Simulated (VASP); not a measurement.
# 1T-PbI2 monolayer and its bilayer, part 2 of 5

Aim: relax 1T-PbI2 monolayer, place its levels against the vacuum, then find how two sheets stack and bind.

VASP 6.6.1, plane waves and PAW; the level of theory is named at each step.

So far. Step 2 (Relaxing the monolayer): The run ended after 10 ionic steps, 0.019 eV below its first step, once forces and stress met EDIFFG = -0.015. Step 3 (A second relaxation): The start already met the threshold, so nothing moved.

### 4. Vacuum level and density of states

Level of this step: PBE with D3(BJ); plane waves and PAW (Pb, I) (VASP).

A static run writes the electrostatic potential without exchange and correlation (LVHAR), which is flat in the vacuum and gives the level to count from. The dipole correction cancels the field that unlike faces would set up across the vacuum.

Input file INCAR:

```
SYSTEM = PbI2
PREC = Normal
ENCUT = 350
EDIFF = 1E-06
NELM = 120
ISMEAR = 0
SIGMA = 0.03
LREAL = .FALSE.
ALGO = Fast
GGA = PE
IVDW = 12
NBANDS = 15
LORBIT = 11
LWAVE = .FALSE.
LCHARG = .TRUE.
IDIPOL = 3
LDIPOL = .TRUE.
DIPOL = 0.5 0.5 0.5
LVHAR = .TRUE.
LVACPOTAV = .TRUE.
NEDOS = 1500
LELF = .TRUE.
```

Input file POSCAR:

```
PbI2
1.0
    4.5353167544      0.0000000000      0.0000000000
   -2.2676583772      3.9276995235      0.0000000000
    0.0000000000      0.0000000000     22.0000000000
Pb I
1 2
Direct
    0.0000000000      0.0000000000      0.5000000000
    0.3333333333      0.6666666667      0.4134121225
    0.6666666667      0.3333333333      0.5865878775
```

Input file KPOINTS:

```
Automatic mesh
0
Gamma
9 9 1
0 0 0
```

Input file KPOINTS_OPT:

```
Line mode
14
Line-mode
Reciprocal
  0.00000000   0.00000000   0.00000000 GAMMA
  0.50000000   0.00000000   0.00000000 M

  0.50000000   0.00000000   0.00000000 M
  0.33333333   0.33333333   0.00000000 K

  0.33333333   0.33333333   0.00000000 K
  0.00000000   0.00000000   0.00000000 GAMMA
```

Potentials, in the order of the species: Pb and I (PBE family, release 64).

Launch:

```console
mpirun -np 4 vasp_std
```

The program printed:

```text
[banner, memory and clock lines left out]
running    4 mpi-ranks, on    1 nodes
 distrk:  each k-point on    4 cores,    1 groups
 distr:  one band on    1 cores,    4 groups

 POSCAR found type information on POSCAR PbI
 POSCAR found :  2 types and       3 ions
 LDA part: xc-table for (Slater+PW92), standard interpolation
|                                                                             |
|           W    W    AA    RRRRR   N    N  II  N    N   GGGG   !!!           |
|           W    W   A  A   R    R  NN   N  II  NN   N  G    G  !!!           |
|           W    W  A    A  R    R  N N  N  II  N N  N  G       !!!           |
|           W WW W  AAAAAA  RRRRR   N  N N  II  N  N N  G  GGG   !            |
|           WW  WW  A    A  R   R   N   NN  II  N   NN  G    G                |
|           W    W  A    A  R    R  N    N  II  N    N   GGGG   !!!           |
|                                                                             |
|     The number of bands has been changed from the values supplied in        |
|     The orbitals not found in the WAVECAR file will be initialized with     |
|     random numbers, which is usually adequate. For correlated               |
|     calculations, however, you should redo the groundstate calculation.     |
|     I found NBANDS = 15. Now, NBANDS = 16.                                  |
|                                                                             |

 POSCAR, INCAR and KPOINTS ok, starting setup
 FFT: planning ... GRIDC
 FFT: planning ... GRID_SOFT
 FFT: planning ... GRID
 WAVECAR not read
 entering main loop
       N       E                     dE             d eps       ncg     rms          rms(c)
DAV:   1     0.108304675474E+03    0.10830E+03   -0.40441E+03   384   0.549E+02
DAV:   2     0.484943450064E+01   -0.10346E+03   -0.98050E+02   592   0.113E+02
DAV:   3    -0.841014155386E+01   -0.13260E+02   -0.13182E+02   472   0.494E+01
DAV:   4    -0.880321667271E+01   -0.39308E+00   -0.39288E+00   544   0.106E+01
DAV:   5    -0.881081471661E+01   -0.75980E-02   -0.75980E-02   584   0.169E+00    0.806E+00
RMM:   6    -0.861953672450E+01    0.19128E+00   -0.22289E-01   422   0.172E+00    0.520E+00
RMM:   7    -0.863124278723E+01   -0.11706E-01   -0.24382E-01   466   0.184E+00    0.119E+00
RMM:   8    -0.861552272941E+01    0.15720E-01   -0.42270E-02   408   0.871E-01    0.338E-01
RMM:   9    -0.861501817022E+01    0.50456E-03   -0.16214E-03   458   0.250E-01    0.240E-01
RMM:  10    -0.861510217947E+01   -0.84009E-04   -0.39805E-04   494   0.114E-01    0.331E-02
RMM:  11    -0.861512149820E+01   -0.19319E-04   -0.62435E-05   502   0.498E-02    0.359E-02
RMM:  12    -0.861517857290E+01   -0.57075E-04   -0.21581E-05   481   0.275E-02    0.355E-02
RMM:  13    -0.861518153344E+01   -0.29605E-05   -0.98709E-06   476   0.163E-02    0.107E-02
RMM:  14    -0.861519710351E+01   -0.15570E-04   -0.23082E-06   391   0.893E-03    0.586E-03
RMM:  15    -0.861523996187E+01   -0.42858E-04   -0.31441E-06   444   0.749E-03    0.650E-03
RMM:  16    -0.861524160863E+01   -0.16468E-05   -0.38742E-07   363   0.304E-03    0.475E-03
RMM:  17    -0.861525549832E+01   -0.13890E-04   -0.56691E-07   393   0.298E-03    0.911E-04
RMM:  18    -0.861526728522E+01   -0.11787E-04   -0.75700E-07   400   0.270E-03    0.180E-03
RMM:  19    -0.861526772586E+01   -0.44064E-06   -0.35322E-08   248   0.121E-03
|                                                                             |
|           W    W    AA    RRRRR   N    N  II  N    N   GGGG   !!!           |
|           W    W   A  A   R    R  NN   N  II  NN   N  G    G  !!!           |
|           W    W  A    A  R    R  N N  N  II  N N  N  G       !!!           |
|           W WW W  AAAAAA  RRRRR   N  N N  II  N  N N  G  GGG   !            |
|           WW  WW  A    A  R   R   N   NN  II  N   NN  G    G                |
|           W    W  A    A  R    R  N    N  II  N    N   GGGG   !!!           |
|                                                                             |
|     Did not find any points to average over, which means that no vacuum     |
|     field-free region was found. Please increase the size of  your cell     |
|     in the dimension of the dipole correction to obtain accurate            |
|     workfunction values.                                                    |
|                                                                             |

   1 F= -.92713229E+01 E0= -.92713229E+01  d E =-.336329E-12
 Start KPOINTS_OPT (optional k-point list driver)
k-point batch [1-12\42]
       N       E                     dE             ncg
DAV:   1    -0.312959832016E+03   -0.21571E+04      384
DAV:   2    -0.149130721250E+04   -0.11783E+04      600
DAV:   3    -0.165362553413E+04   -0.16232E+03      440
DAV:   4    -0.165790301514E+04   -0.42775E+01      560
DAV:   5    -0.165799126100E+04   -0.88246E-01      536
DAV:   6    -0.165799197414E+04   -0.71314E-03      568
DAV:   7    -0.165799199174E+04   -0.17603E-04      576
DAV:   8    -0.165799199186E+04   -0.11704E-06      416
[...]
k-point batch [37-42\42]
       N       E                     dE             ncg
DAV:   1     0.167552560898E+04   -0.42258E+03      192
DAV:   2     0.107824849081E+04   -0.59728E+03      320
DAV:   3     0.996215571577E+03   -0.82033E+02      240
DAV:   4     0.994101938368E+03   -0.21136E+01      264
DAV:   5     0.994059537720E+03   -0.42401E-01      296
DAV:   6     0.994058698968E+03   -0.83875E-03      264
DAV:   7     0.994058689519E+03   -0.94489E-05      320
DAV:   8     0.994058689429E+03   -0.90228E-07      208
```

It took 15 s on 4 MPI ranks of Intel Xeon 6975P-C (Granite Rapids), shared host; peak memory 0.7 GiB; 53 s of CPU time.

Parts of OUTCAR (step 4):

```text
The static configuration has the point symmetry D_3d.

 Found     12 irreducible k-points:

   k-points           NKPTS =     12   k-points in BZ     NKDIM =     12   number of bands    NBANDS=     16

   NELECT =      18.0000    total number of electrons

 E-fermi :  -3.5463

 k-point     1 :       0.0000    0.0000    0.0000
  band No.  band energies     occupation
    ...
      5      -4.4542      2.00000
      6      -4.4542      2.00000
      7      -4.2253      2.00000
      8      -4.2253      2.00000
      9      -4.0605      2.00000
     10      -1.1033      0.00000
     11      -0.1821      0.00000
     12      -0.1821      0.00000
     13       1.9889      0.00000
     14       2.2259      0.00000
    ...

 k-point     2 :       0.1111    0.0000    0.0000
  band No.  band energies     occupation
    ...
      5      -4.8478      2.00000
      6      -4.6131      2.00000
      7      -4.5200      2.00000
      8      -4.2062      2.00000
      9      -3.7654      2.00000
     10      -0.7657      0.00000
     11      -0.2467      0.00000
     12      -0.0708      0.00000
     13       2.2176      0.00000
     14       2.2856      0.00000
    ...

 Edisp (eV)   -0.65606

  Total       0.02921     0.02921     0.00281     0.00000     0.00000     0.00000
  in kB       0.11941     0.11941     0.01148     0.00000     0.00000     0.00000
  external pressure =        0.08 kB  Pullay stress =        0.00 kB

 POSITION                                       TOTAL-FORCE (eV/Angst)
 -----------------------------------------------------------------------------------
      0.00000      0.00000     11.00000         0.000000      0.000000      0.000000
     -0.00000      2.61847      9.09507         0.000000     -0.000000     -0.005374
      2.26766      1.30923     12.90493        -0.000000      0.000000      0.005374
 -----------------------------------------------------------------------------------
    total drift:                                0.000000     -0.000000      0.000000

  FREE ENERGIE OF THE ION-ELECTRON SYSTEM (eV)
  ---------------------------------------------------
  free  energy   TOTEN  =        -9.2713229233 eV

  energy  without entropy=       -9.2713229233  energy(sigma->0) =       -9.27132292

 vacuum level on the upper side and lower side of the slab         2.626         2.626

[... 9 parts as in an earlier step ...]

[... 5 further parts left out ...]
```

This step gave:

```yaml
electronic_cycles: 19
fermi_energy: -3.546 eV
least_gap_on_mesh_and_path: 2.584 eV
least_direct_gap_on_mesh_and_path: 2.930 eV
vacuum_levels: 2.626, 2.626 eV
ionisation_potentials_of_the_upper_and_lower_face: 6.313, 6.313 eV
electron_affinities_of_the_upper_and_lower_face: 3.729, 3.729 eV
```

Electronic bands along the path, in eV, zero at the valence-band top; v1 is the highest filled band, c1 the lowest empty one:

```tsv
point	v4	v3	v2	v1	c1	c2	c3	c4
Γ	-0.77	-0.54	-0.54	-0.37	2.58	3.51	3.51	5.68
M	-1.64	-0.96	-0.69	-0.62	3.26	4.06	4.15	5.63
K	-2.23	-0.98	-0.98	-0.21	3.84	3.84	4.54	7.24
Γ	-0.77	-0.54	-0.54	-0.37	2.58	3.51	3.51	5.68
```

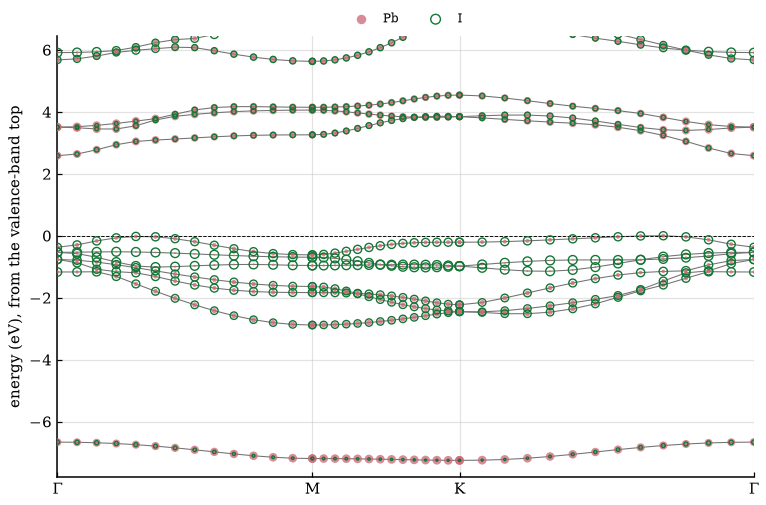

Electronic bands along the path; dots are coloured as in the legend, and their area grows with the weight.

Zero at the Fermi level. Planar average of the electrostatic potential against height:

```tsv
height (Å)	planar average of the electrostatic potential (eV)
0	6.17
1	6.17
2	6.17
3	6.17
4	6.17
5	6.17
6	6.17
7	6.08
8	4.45
9	-8.17
10	-0.813
11	-3.97
12	-0.813
13	-8.17
14	4.45
15	6.08
16	6.17
17	6.17
18	6.17
19	6.17
20	6.17
21	6.17
```

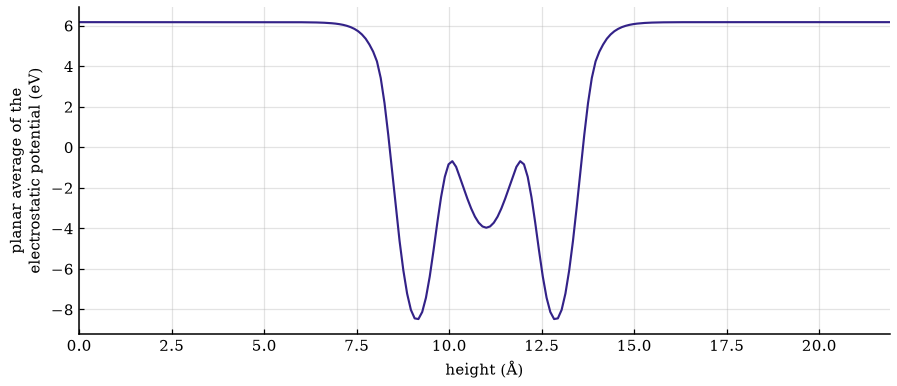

Planar average of the electrostatic potential against height.

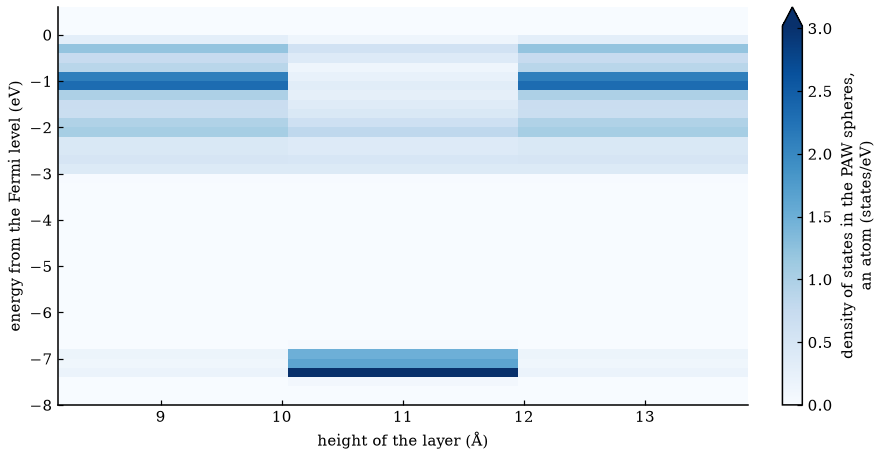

Density of states in the PAW spheres, an atom over height of the layer and energy from the Fermi level.

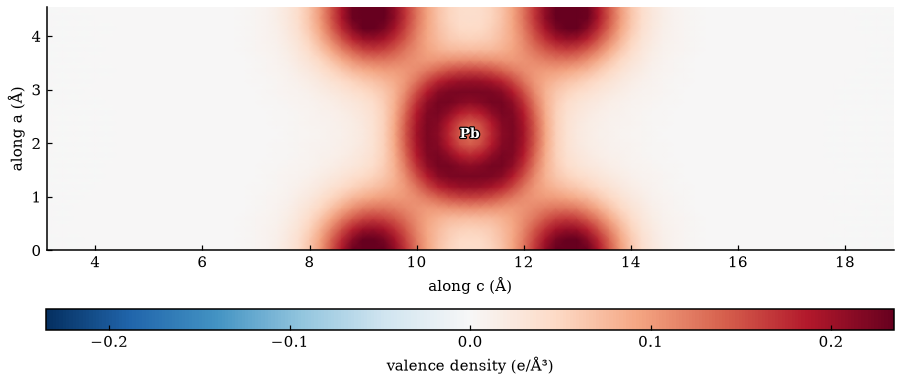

Valence density in the ca plane at fractional y = 0.000, with atoms of Pb within 0.2 Å of it. It is the smooth field of the valence electrons, not physical close to the nuclei. The map starts off the cell's origin, so that atoms lie inside it. The far vacuum is left out of the map.

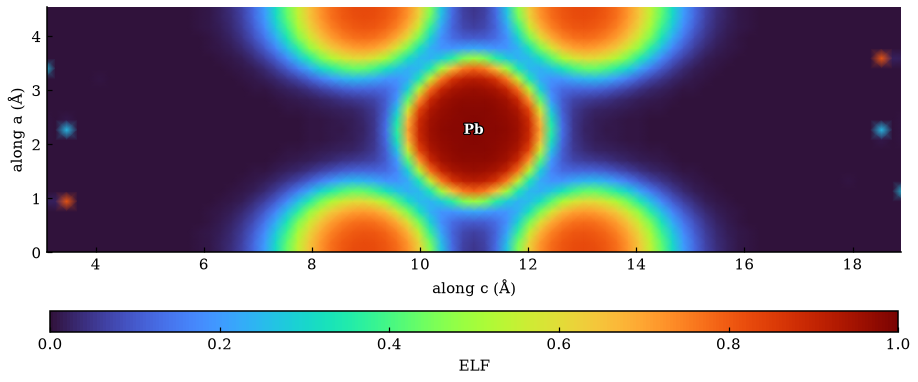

ELF in the ca plane at fractional y = 0.000, with atoms of Pb within 0.2 Å of it. It is the smooth field of the valence electrons, not physical close to the nuclei. The map starts off the cell's origin, so that atoms lie inside it. The far vacuum is left out of the map.

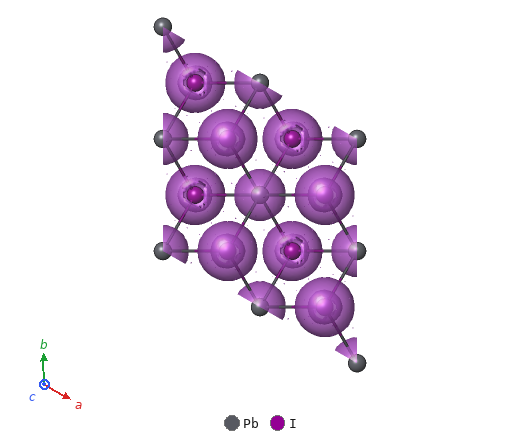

Surface of ELF = 0.85. 2×2×1 cells are drawn.

The map of layer states is cut here 0.5 eV above the Fermi level, so it leaves out the states above that.

The vacuum level lies 6.31 eV above the highest filled level at the upper face; both faces agree, as the slab has next to no dipole.

The program found no field-free point at its default tolerance, but its printed level agrees with the flat part of the planar average.

### 5. The slab in a field, field -0.1

A field across the slab, with the atoms held, gives the electronic response: the dipole changes linearly with the field, and the energy has a linear term from the slab's own dipole and a quadratic one from its polarisability.

Input file INCAR:

```
SYSTEM = PbI2
PREC = Normal
ENCUT = 350
EDIFF = 1E-06
NELM = 120
ISMEAR = 0
SIGMA = 0.03
LREAL = .FALSE.
ALGO = Fast
GGA = PE
IVDW = 12
NBANDS = 15
LORBIT = 11
LWAVE = .FALSE.
LCHARG = .FALSE.
KPAR = 4
IDIPOL = 3
LDIPOL = .TRUE.
DIPOL = 0.5 0.5 0.5
EFIELD = -0.1
```

POSCAR is that of step 4.

KPOINTS is that of step 4.

Launch:

```console
mpirun -np 4 vasp_std
```

The program printed:

```text
[... set-up lines as in an earlier step ...]
 entering main loop
       N       E                     dE             d eps       ncg     rms          rms(c)
DAV:   1     0.111556373618E+03    0.11156E+03   -0.42438E+03   360   0.595E+02
DAV:   2     0.635382747456E+01   -0.10520E+03   -0.10022E+03   612   0.117E+02
DAV:   3    -0.837426047725E+01   -0.14728E+02   -0.14637E+02   402   0.535E+01
DAV:   4    -0.881318288567E+01   -0.43892E+00   -0.43855E+00   529   0.120E+01
DAV:   5    -0.882652987095E+01   -0.13347E-01   -0.13347E-01   546   0.232E+00    0.806E+00
RMM:   6    -0.862359359171E+01    0.20294E+00   -0.23535E-01   414   0.186E+00    0.520E+00
RMM:   7    -0.863444195328E+01   -0.10848E-01   -0.26208E-01   426   0.200E+00    0.122E+00
RMM:   8    -0.861848532134E+01    0.15957E-01   -0.46351E-02   415   0.964E-01    0.348E-01
RMM:   9    -0.861777112144E+01    0.71420E-03   -0.21009E-03   450   0.284E-01    0.253E-01
RMM:  10    -0.861782407673E+01   -0.52955E-04   -0.38759E-04   455   0.120E-01    0.588E-02
RMM:  11    -0.861787732704E+01   -0.53250E-04   -0.86982E-05   477   0.590E-02    0.263E-02
RMM:  12    -0.861793283514E+01   -0.55508E-04   -0.13583E-05   461   0.251E-02    0.124E-02
RMM:  13    -0.861797873746E+01   -0.45902E-04   -0.88187E-06   408   0.161E-02    0.431E-03
RMM:  14    -0.861801464869E+01   -0.35911E-04   -0.34982E-06   376   0.944E-03    0.466E-03
RMM:  15    -0.861805865901E+01   -0.44010E-04   -0.45501E-06   409   0.824E-03    0.409E-03
RMM:  16    -0.861805833556E+01    0.32345E-06   -0.53901E-07   328   0.365E-03
   1 F= -.92741135E+01 E0= -.92741135E+01  d E =-.112320E-20
```

Wall time 10 s (4 MPI ranks); peak memory 0.99 GiB; 35 s of CPU time.

OUTCAR, selected parts (step 5):

```text
   NELECT =      18.0000    total number of electrons

 dipolmoment           0.000000      0.000000     -0.055976 electrons x Angstroem

 E-fermi :  -3.4946

 k-point     1 :       0.0000    0.0000    0.0000
  band No.  band energies     occupation
    ...
      5      -4.4565      2.00000
      6      -4.4565      2.00000
      7      -4.2252      2.00000
      8      -4.2252      2.00000
      9      -4.0609      2.00000
     10      -1.1044      0.00000
     11      -0.1833      0.00000
     12      -0.1833      0.00000
     13       1.8539      0.00000
     14       2.3359      0.00000
    ...

 Edisp (eV)   -0.65606

  Total       0.02747     0.02747    -0.00330     0.00000     0.00000     0.00000
  in kB       0.11231     0.11231    -0.01351     0.00000     0.00000     0.00000
  external pressure =        0.07 kB  Pullay stress =        0.00 kB

 POSITION                                       TOTAL-FORCE (eV/Angst)
 -----------------------------------------------------------------------------------
      0.00000      0.00000     11.00000         0.000000     -0.000000      0.039703
     -0.00000      2.61847      9.09507        -0.000000      0.000000     -0.025587
      2.26766      1.30923     12.90493         0.000000     -0.000000     -0.014117
 -----------------------------------------------------------------------------------
    total drift:                               -0.000000      0.000000     -0.000618

  FREE ENERGIE OF THE ION-ELECTRON SYSTEM (eV)
  ---------------------------------------------------
  free  energy   TOTEN  =        -9.2741135330 eV

  energy  without entropy=       -9.2741135330  energy(sigma->0) =       -9.27411353

 vacuum level on the upper side and lower side of the slab         3.086         1.548

[... 8 parts as in an earlier step ...]

[... 9 further parts left out ...]
```

Numbers from this step:

* electronic cycles: 16
* free energy (TOTEN): -9.274 eV
* Fermi energy: -3.495 eV
* dipole moment: 0, 0, -0.05598 e·Å

VASP counts the dipole in electrons times Å, so a positive number points the physical dipole along −c. A positive EFIELD is likewise a physical field along −c.

Energy at zero smearing: -9.27411 eV.

### 6. The slab in a field, field 0.1

Changes to INCAR since step 5:

```diff
@@ -19,2 +19,2 @@
 DIPOL = 0.5 0.5 0.5
-EFIELD = -0.1
+EFIELD = 0.1
```

POSCAR is that of step 5.

KPOINTS is that of step 5.

Launch:

```console
mpirun -np 4 vasp_std
```

The program printed:

```text
[... set-up lines as in an earlier step ...]
 entering main loop
       N       E                     dE             d eps       ncg     rms          rms(c)
DAV:   1     0.111523498643E+03    0.11152E+03   -0.42445E+03   360   0.595E+02
DAV:   2     0.685838233529E+01   -0.10467E+03   -0.99224E+02   583   0.118E+02
DAV:   3    -0.834769672801E+01   -0.15206E+02   -0.15110E+02   430   0.542E+01
DAV:   4    -0.881458636698E+01   -0.46689E+00   -0.46664E+00   474   0.123E+01
[...]
RMM:  20    -0.861808432180E+01   -0.10381E-05   -0.23585E-08   190   0.128E-03    0.581E-04
RMM:  21    -0.861808556954E+01   -0.12477E-05   -0.39916E-08   214   0.135E-03    0.178E-04
RMM:  22    -0.861808568439E+01   -0.11485E-06   -0.74626E-09   173   0.121E-03
   1 F= -.92741409E+01 E0= -.92741409E+01  d E =-.121212E-18
```

It took 12 s on 4 MPI ranks; peak memory 1 GiB.

OUTCAR, selected parts (step 6):

```text
 Edisp (eV)   -0.65606

  Total       0.02934     0.02934    -0.00163     0.00000     0.00000     0.00000
  in kB       0.11997     0.11997    -0.00665     0.00000     0.00000     0.00000
  external pressure =        0.08 kB  Pullay stress =        0.00 kB

 POSITION                                       TOTAL-FORCE (eV/Angst)
 -----------------------------------------------------------------------------------
      0.00000      0.00000     11.00000        -0.000000      0.000000     -0.039639
     -0.00000      2.61847      9.09507         0.000000     -0.000000      0.013985
      2.26766      1.30923     12.90493         0.000000      0.000000      0.025654
 -----------------------------------------------------------------------------------
    total drift:                                0.000000     -0.000000      0.000072

  FREE ENERGIE OF THE ION-ELECTRON SYSTEM (eV)
  ---------------------------------------------------
  free  energy   TOTEN  =        -9.2741408818 eV

  energy  without entropy=       -9.2741408818  energy(sigma->0) =       -9.27414088

[... 2 parts as in an earlier step ...]

[... 1 further part left out ...]
[key lines of the parts left out:]
E-fermi :  -3.5050
```

This step gave:

```
electronic cycles : 22
Fermi energy      : -3.505 eV
dipole moment     : 0, 0, 0.05634 e·Å
gap on the k-mesh : 2.583 eV
```

Energy at zero smearing: -9.27414 eV.

[end of part 2 of 5]

[Lines on the potential files, build, host, timing and source positions are cut from VASP's logs without a mark.]

[Logs are printed without paths, hosts, clocks, repeated set-up lines and the standing remarks that a program may print on its own settings, such as how far it seeks lower states.]

[Hosts, paths, dates, database ids (printed as entryN), source tags and the programs' standing remarks are cut or masked in the printed files.]

[Runs that stopped without an error message from VASP are left out.]

[In band tables of VASP the shares of atoms and orbitals are scaled to a sum of 1 inside the atoms' spheres.]
